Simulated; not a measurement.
## Electronic structure of C$_{4}$HCoO$_{4}$S (Co(SH)(CO)4) (triplet) in real space

The calculation's input:

```
crystal:
  periodic: [false, false, false]
  atoms:
    - {symbol: Co, position_ang: [0.075697, 0.006017, -0.076542]}
    - {symbol: S, position_ang: [0.755210, -1.090823, 1.805114]}
    - {symbol: H, position_ang: [-0.347664, -1.745141, 2.237963]}
    - {symbol: C, position_ang: [0.356711, -0.641168, -1.806766]}
    - {symbol: O, position_ang: [0.497264, -1.068011, -2.857648]}
    - {symbol: C, position_ang: [1.947091, 0.850443, 0.150273]}
    - {symbol: O, position_ang: [2.629548, 1.630456, 0.629892]}
    - {symbol: C, position_ang: [-0.635561, 1.684516, -0.346102]}
    - {symbol: O, position_ang: [-1.168912, 2.681984, -0.525434]}
    - {symbol: C, position_ang: [-1.601139, -0.853535, 0.217413]}
    - {symbol: O, position_ang: [-2.508236, -1.454739, 0.571828]}
basis:
  gaussian: {orbitals: def2-TZVP, initial_orbitals: start.molden}
magnetization: {spin_polarized: true, initial_magnetization: 2}
hamiltonian: {xc: pbe0, dispersion: d4}
scf: {omitted_lower_state_checks: [starts]}
output: {orbitals: {seedname: orbitals}}
```

Command:

```sh
dft run in.yaml --threads 4 --pin off --events-out ev --progress --plain --max-ram 4787MiB
```

Geometry: r2SCAN-D4/def2-SVP; ⟨S²⟩ = 2.07, above the pure value of 2.00.

The calculation used an electronic-structure code, UKS PBE0-D4/def2-TZVP.

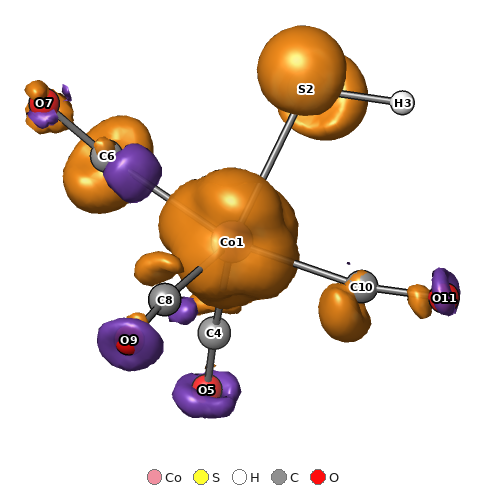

Figure 1. Isosurfaces of the spin density (α minus β) at +0.04 (orange) and −0.04 e/Å³ (purple), seen across its widest extent.

**Where is the unpaired spin?**

The unpaired spin (2 electrons) lies mostly on Co1 (about 1.7), S2 (about 0.2) and C6 (about 0.1), in electrons by Hirshfeld's partition.

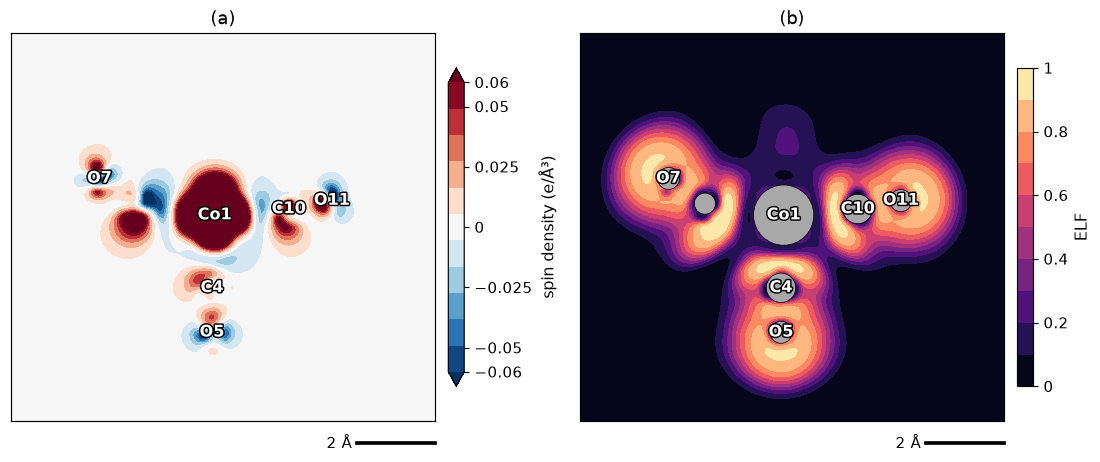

Figure 2. (a) spin density; (b) ELF on the plane of atoms C4, Co1 and C10. Grey discs cover the atomic cores in the ELF map.

**What does the map show?**

- Atoms in the plane: Co, C and O.
- C–O (1.14 Å): the ELF peaks at about 0.85 between the atoms; a multiple bond.
- C–Co (1.87 Å): the ELF peaks at about 0.90 in the valence shell of C, 0.6 Å from its nucleus, and is about 0.20 at the midpoint.
- C–Co (1.91 Å): the ELF peaks at about 0.95 in the valence shell of C, 0.6 Å from its nucleus, and is about 0.25 at the midpoint.
- The ELF also peaks beside O5, O11 and O7, away from the bonds: non-bonding electrons, paired or unpaired.

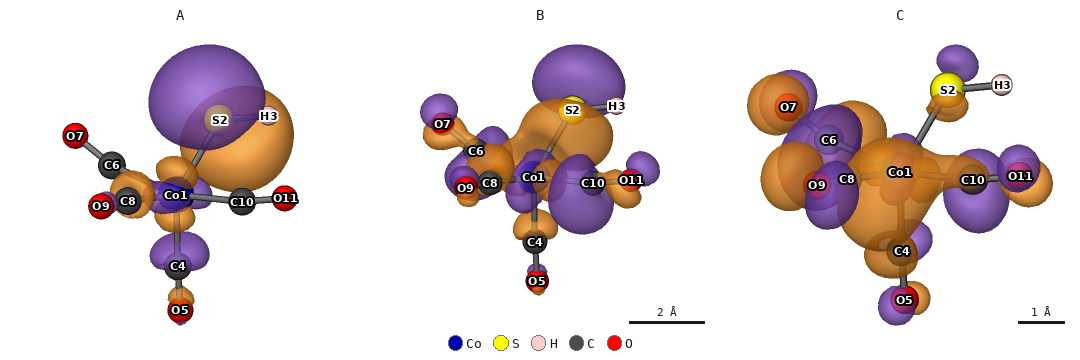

Figure 3. Three frontier orbitals at ±0.08 Å⁻³ᐟ² (orange and purple are the two phases), in no order.

**Which picture is the HOMO−1, the HOMO and the LUMO? All are α orbitals.**

A is the HOMO−1 (α) (−6.81 eV). Its weight (Hirshfeld) is mainly on S2 (about 80 %) and Co1 (about 10 %); largely a lone pair of S2. B is the HOMO (α) (−6.33 eV). By Hirshfeld shares it lies mainly on S2 (about 35 %), Co1 (about 30 %), C6 (about 10 %) and C10 (about 10 %). C is the LUMO (α) (−1.79 eV). Its weight (Hirshfeld) is mainly on C8 (about 25 %), C6 (about 15 %), Co1 (about 15 %), O9 (about 15 %), O7 (about 10 %) and C10 (about 10 %).

**What is the gap between the highest occupied and lowest empty α orbitals?**

4.54 eV between the orbital energies.

The PBE0-D4/def2-TZVP single point behind this (11 atoms in its input) took 25 s (wall time) on 4 threads of Arm Neoverse V1. The host was shared, and the program was a development build.
